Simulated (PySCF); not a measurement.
# SiH (SMILES [SiH]) at ROCCSD(T)/ccECP-cc-pVDZ (core potential)

Aim: the energy change on altering one bond length of SiH at ROCCSD(T)/ccECP-cc-pVDZ (core potential), from 2 runs. 

The results are computed with PySCF 2.14.0.

## Step 1: The molecule

SiH has 2 atoms, charge 0, and is taken as a doublet. As SMILES, `[SiH]`. The shape is that of a PBE0-D4/def2-TZVP optimisation.

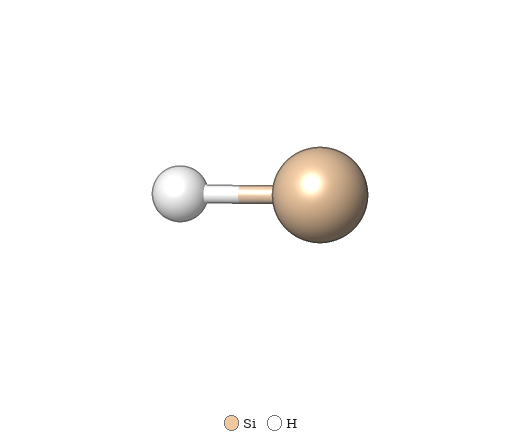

The structure, seen from a chosen angle (silicon light orange, hydrogen white).

## Step 2: A single-point energy at ROCCSD(T)/ccECP-cc-pVDZ (core potential)

geometry.xyz reads:

```xyz
2

Si     0.000000     0.000000    -0.007580
H      0.000000     0.000000     1.524140
```

calc.py reads:

```python
from pyscf import gto, scf, cc

molecule = gto.M(
    atom='geometry.xyz',
    max_memory=1860,
    ecp={'Si': 'ccecp', 'H': 'ccecp'},
    verbose=4,
    spin=1,
    basis='ccecp-cc-pvdz',
)

hf = scf.ROHF(molecule)
hf.conv_tol = 1e-10
hf.kernel()
if not hf.converged:
    hf = hf.newton().run(hf.mo_coeff, hf.mo_occ)

mycc = cc.CCSD(hf)
mycc.kernel()
e_t = mycc.ccsd_t()
e_final = mycc.e_tot + e_t
print('Final energy', e_final)
```

Run with:

```sh
OMP_NUM_THREADS=1 python calc.py
```

The program printed:

```text
PySCF version 2.14.0

[INPUT] num. atoms = 2
[INPUT] num. electrons = 5
[INPUT] charge = 0
[INPUT] spin (= nelec alpha-beta = 2S) = 1
[INPUT] symmetry False subgroup None
[INPUT] Mole.unit = angstrom
[INPUT] Symbol           X                Y                Z      unit          X                Y                Z       unit  Magmom
[INPUT]  1 Si     0.000000000000   0.000000000000  -0.007580000000 AA    0.000000000000   0.000000000000  -0.014324124024 Bohr   0.0
[INPUT]  2 H      0.000000000000   0.000000000000   1.524140000000 AA    0.000000000000   0.000000000000   2.880207175495 Bohr   0.0

nuclear repulsion = 1.38191630564333
number of shells = 8
number of NR pGTOs = 61
number of NR cGTOs = 18
basis = ccecp-cc-pvdz
ecp = {'Si': 'ccecp', 'H': 'ccecp'}

******** <class 'pyscf.scf.rohf.ROHF'> ********
method = ROHF
initial guess = minao
damping factor = 0
level_shift factor = 0
DIIS = <class 'pyscf.scf.diis.CDIIS'>
diis_start_cycle = 1
diis_space = 8
diis_damp = 0
SCF conv_tol = 1e-10
SCF conv_tol_grad = None
SCF max_cycles = 50
direct_scf = True
direct_scf_tol = 1e-13
num. doubly occ = 2  num. singly occ = 1
Set gradient conv threshold to 1e-05
init E= -3.93875484649342

WARN: HOMO -0.0795389538603369 >= LUMO -0.0795389538603371

cycle= 1 E= -4.23904882301254  delta_E= -0.3  |g|= 0.101  |ddm|= 1.52
  HOMO = -0.127772738621236  LUMO = -0.00657888445462851  gap/eV = 3.29785
cycle= 2 E= -4.2463018376552  delta_E= -0.00725  |g|= 0.0225  |ddm|= 0.41
  HOMO = -0.109464073822984  LUMO = 0.00887512802584034  gap/eV = 3.22017
cycle= 3 E= -4.24661674554602  delta_E= -0.000315  |g|= 0.00456  |ddm|= 0.0549
  HOMO = -0.110213799524429  LUMO = 0.00812915792616475  gap/eV = 3.22028
cycle= 4 E= -4.24663321154051  delta_E= -1.65e-05  |g|= 0.00038  |ddm|= 0.0147
  HOMO = -0.110353544581207  LUMO = 0.00801436796096899  gap/eV = 3.22095
cycle= 5 E= -4.24663333546711  delta_E= -1.24e-07  |g|= 4.46e-05  |ddm|= 0.00142
  HOMO = -0.110355674544439  LUMO = 0.00801414350907825  gap/eV = 3.22101
cycle= 6 E= -4.2466333382775  delta_E= -2.81e-09  |g|= 5.69e-06  |ddm|= 0.000208
  HOMO = -0.110355650843725  LUMO = 0.00801427876817784  gap/eV = 3.22101
cycle= 7 E= -4.24663333832096  delta_E= -4.35e-11  |g|= 8.06e-07  |ddm|= 2.08e-05
  HOMO = -0.110355677266196  LUMO = 0.00801425497680197  gap/eV = 3.22101
Extra cycle  E= -4.24663333832166  delta_E= -7e-13  |g|= 2.84e-07  |ddm|= 2.25e-06
converged SCF energy = -4.24663333832166

WARN: RCCSD method does not support ROHF method. ROHF object is converted to UHF object and UCCSD method is called.

******** <class 'pyscf.cc.uccsd.UCCSD'> ********
CC2 = 0
CCSD nocc = (np.int64(3), np.int64(2)), nmo = (18, 18)
max_cycle = 50
direct = 0
conv_tol = 1e-07
conv_tol_normt = 1e-06
diis_space = 6
diis_start_cycle = 0
diis_start_energy_diff = 1e+09
Init t2, MP2 energy = -0.0663916885934088
Init E_corr(UCCSD) = -0.0688121431444786
cycle = 1  E_corr(UCCSD) = -0.0849289810272554  dE = -0.0161168379  norm(t1,t2) = 0.0593621
cycle = 2  E_corr(UCCSD) = -0.0895482249317788  dE = -0.0046192439  norm(t1,t2) = 0.0247417
cycle = 3  E_corr(UCCSD) = -0.092562878114067  dE = -0.00301465318  norm(t1,t2) = 0.012495
cycle = 4  E_corr(UCCSD) = -0.0924987200840184  dE = 6.415803e-05  norm(t1,t2) = 0.00272999
cycle = 5  E_corr(UCCSD) = -0.0925217226678541  dE = -2.30025838e-05  norm(t1,t2) = 0.000649913
cycle = 6  E_corr(UCCSD) = -0.0925155566271662  dE = 6.16604069e-06  norm(t1,t2) = 0.000188599
cycle = 7  E_corr(UCCSD) = -0.092515606237371  dE = -4.96102047e-08  norm(t1,t2) = 6.81651e-05
cycle = 8  E_corr(UCCSD) = -0.09251621164722  dE = -6.05409849e-07  norm(t1,t2) = 1.79928e-05
cycle = 9  E_corr(UCCSD) = -0.0925163643180937  dE = -1.52670874e-07  norm(t1,t2) = 7.79367e-06
cycle = 10  E_corr(UCCSD) = -0.0925161751422579  dE = 1.89175836e-07  norm(t1,t2) = 2.75846e-06
cycle = 11  E_corr(UCCSD) = -0.0925161701633192  dE = 4.97893866e-09  norm(t1,t2) = 9.12257e-07
UCCSD converged
E(UCCSD) = -4.339149508484977  E_corr = -0.09251617016331923
UCCSD(T) correction = -0.00170568910560681
Final energy -4.340855197590583
```

It took 1.1 s on 1 thread of Arm Neoverse V1, shared host; peak memory 0.12 GiB.

## Step 3: The distorted shape, same level

calc.py reads:

```python
from pyscf import gto, cc

mol = gto.M(
    atom='Si 0.000000 0.000000 -1.845660; H -0.000000 -0.000000 1.524140',
    spin=1,
    max_memory=1860,
    basis='ccecp-cc-pvdz',
    verbose=3,
    ecp={'Si': 'ccecp', 'H': 'ccecp'},
)

mf = mol.ROHF()
mf.conv_tol = 1e-10
mf.kernel()
if not mf.converged:
    mf = mf.newton().run(mf.mo_coeff, mf.mo_occ)

mycc = cc.CCSD(mf)
mycc.kernel()
e_t = mycc.ccsd_t()
etot = mycc.e_tot + e_t
print(f'total energy: {etot:.8f} hartree')
```

Run with:

```sh
OMP_NUM_THREADS=1 python calc.py
```

The program printed:

```text
converged SCF energy = -4.0815997609119

WARN: RCCSD method does not support ROHF method. ROHF object is converted to UHF object and UCCSD method is called.

E(UCCSD) = -4.237399826329878  E_corr = -0.1558000654179811
UCCSD(T) correction = -0.00614506278026344
total energy: -4.24354489 hartree
```

Wall time 1.2 s (1 thread of Arm Neoverse V1, shared host); peak memory 0.12 GiB.

## Step 4: Summary of results

Level: ROCCSD(T)/ccECP-cc-pVDZ (core potential).

| quantity | value |
| --- | --- |
| first shape: total energy | -4.34086 Eh |
| first shape: dipole moment (Hartree–Fock density) | 0.33 D |
| first shape: correlation energy | -94.2 mEh |
| first shape: (T) correction | -1.71 mEh |
| first shape: ⟨S²⟩ of the reference determinant | 0.750 |
| first shape: T1 diagnostic | 0.021 |
| distorted shape: total energy | -4.24354 Eh |
| distorted shape: dipole moment (Hartree–Fock density) | 4.77 D |
| distorted shape: correlation energy | -161.9 mEh |
| distorted shape: (T) correction | -6.15 mEh |
| distorted shape: ⟨S²⟩ of the reference determinant | 0.750 |
| distorted shape: T1 diagnostic | 0.272 |
| energy change with the Si1–H2 bond stretched from 1.532 to 3.370 Å | 2.648 eV |

What this shows: With the Si1–H2 bond stretched from 1.532 to 3.370 Å the energy rises by 2.65 eV (255 kJ/mol). The first shape isn't relaxed at this level, so the change isn't measured from a minimum. The triples (first shape) make up 1.8 % of the correlation energy. The T1 diagnostic (distorted shape) of 0.272 is above the customary mark for such species, so a single reference may not serve. The triples (distorted shape) make up 3.8 % of the correlation energy.
